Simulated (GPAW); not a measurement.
# Os chain with one O atom in line: current against bias, fitted and tested on a withheld row

System: Os chain with one O atom in line, 14 Os and 1 O in the cell. Cell as run: a = 9.000, b = 9.000, c = 32.917 Å, angles 90.0, 90.0, 90.0°, 15 atoms. From the study “Settings that the conductance of an Os chain with one O atom in line needs”.

Method: GPAW LCAO, PAW setups; Landauer transmission from Green's functions with principal layers (ASE), zero bias; GPAW LCAO, PAW setups; Landauer transmission from Green's functions with principal layers (ASE), zero bias (GPAW 26.7.0). Settings shared by all rows: szp(dzp) basis, LDA, grid spacing 0.18 Å, smearing width 0.1 eV, energies (-3, 3, 0.075) eV, broadening 0.0001 eV, 1×1×3 SCF mesh, 10 k-points along the leads, period 11.4 Å, temperature 300 K. This run has no spin polarisation, although Os can carry a moment. The geometry was built from estimated bond lengths and not relaxed, so the numbers describe this model structure. The run had no spin polarisation, so a magnetic state, which chains and small molecules with open shells often have, wasn't tested. Spin-orbit coupling is left out, which matters for the heavy atoms here. The currents use the zero-bias T(E) throughout, which holds only while the bias is small against the distance to the nearest feature.

Current through one cell, from the zero-bias transmission. not self-consistent under bias; the bias window is split evenly.

The table, with one value held back:

| bias (V) | current (μA) |
| --- | --- |
| 0.1 | 23.0 |
| 0.2 | 46.0 |
| 0.5 | ? |
| 1 | 223.5 |
| 1.5 | 330.4 |
| 2 | 434.8 |

Choose a law, fit it, and give the withheld current (bias = 0.5 V).

**Law.** With a transmission fixed at zero bias and a window split evenly, the current is odd in the bias: the first term is the conductance and the next ones follow the change of the transmission across the window. In symbols, I = c1 V + c3 V³ + c5 V⁵, with current in μA.

**Fit.** Least squares on 5 rows gives c1 = 227.674, c3 = -4.3246 and c5 = 0.43979.

| bias (V) | computed | fit | computed − fit |
| --- | --- | --- | --- |
| 0.1 | 23.0 | 22.76 | 0.24 |
| 0.2 | 46.0 | 45.50 | 0.50 |
| 1 | 223.5 | 223.79 | -0.29 |
| 1.5 | 330.4 | 330.26 | 0.14 |
| 2 | 434.8 | 434.82 | -0.02 |

In this fit the linear term is a conductance of 2.94 G₀ (G₀ = 77.48 μS).

**Prediction.** At bias = 0.5 V the law predicts 113.31 μA. The computed value is 113.9 μA, 0.59 above the prediction (0.5 % of it). The row lies between fitted rows, so this is an interpolation. The miss is 2.1 times the rms residual of the fit, 0.29.

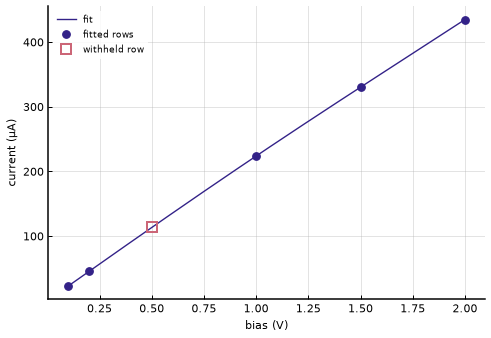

The rows, the fitted law and the withheld row.

Cost of the run (GPAW, transmission, LDA, LCAO, Os14O, 15 atoms, k-mesh 1×1×3, basis szp(dzp), transverse mesh 1×1): 92 s of wall time on 2 threads of Arm Neoverse V2, shared host.

[Hosts, paths, dates, database ids (printed as entryN), source tags and the programs' standing remarks are cut or masked in the printed files.]
